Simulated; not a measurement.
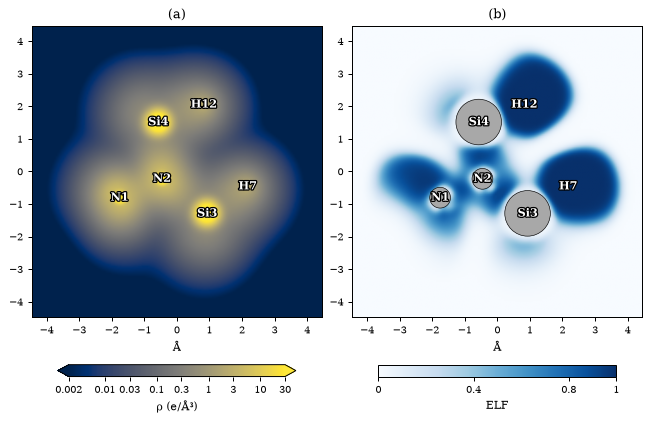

H8N2Si2 (SMILES NN([SiH3])[SiH3]). (a) electron density; (b) ELF on the plane of atoms N1, N2 and Si3. Grey discs cover the atomic cores in the ELF map.

Geometry: PBE0-D4/def2-SVP.

Level of theory: isolated molecule in a Gaussian basis; Kohn-Sham density functional theory, functional PBE0.

The calculation's input:

```
basis:
  gaussian:
    orbitals: def2-TZVPD
crystal:
  periodic: [false, false, false]
  atoms:
    - {symbol: "N", position_ang: [-1.107698, 0.961996, -0.625877]}
    - {symbol: N, position_ang: [-0.104448, 0.101188, -0.100524]}
    - {symbol: Si, position_ang: [-0.115477, -0.247643, 1.609401]}
    - {symbol: Si, position_ang: [0.961966, -0.435712, -1.377192]}
    - {symbol: H, position_ang: [-2.036189, 0.575395, -0.450623]}
    - {symbol: H, position_ang: [-1.059856, 1.878712, -0.179096]}
    - {symbol: H, position_ang: [1.021148, -1.159730, 1.924643]}
    - {symbol: H, position_ang: [-1.412984, -0.884848, 2.007072]}
    - {symbol: H, position_ang: [0.003937, 1.018577, 2.403137]}
    - {symbol: H, position_ang: [1.650086, 0.717478, -2.033468]}
    - {symbol: H, position_ang: [0.216393, -1.194784, -2.427010]}
    - {symbol: H, position_ang: [1.983123, -1.330630, -0.750473]}
hamiltonian:
  xc: {name: PBE0}
output:
  forces: true
  orbitals: {seedname: orbitals}
```

Run with:

```sh
dft run input.yaml --threads 2 --pin off --max-ram 5220MiB --events-out events.jsonl --progress --plain --runs-dir runs
```

### What does the map show?

The plane passes through N, Si and H nuclei. N–N (1.42 Å): ρ is about 2.1 e/Å³ halfway; the ELF peaks at about 0.90 between the atoms, as expected for a shared electron pair. Si–N (1.75 Å): the density is about 1.1 e/Å³ at the midpoint; the ELF peaks at about 0.90 between the atoms; a shared but strongly polarised pair. Si–H (1.49 Å): ρ at the midpoint is about 0.81 e/Å³; the ELF climbs to about 1 towards the hydrogen, as it does in any bond to H. The ELF also peaks beside N1, away from the bonds: lone-pair regions.

The run behind this (12 atoms in its input) took 9.9 s on 2 threads of Arm Neoverse V1. The host was shared, and the program was a development build.
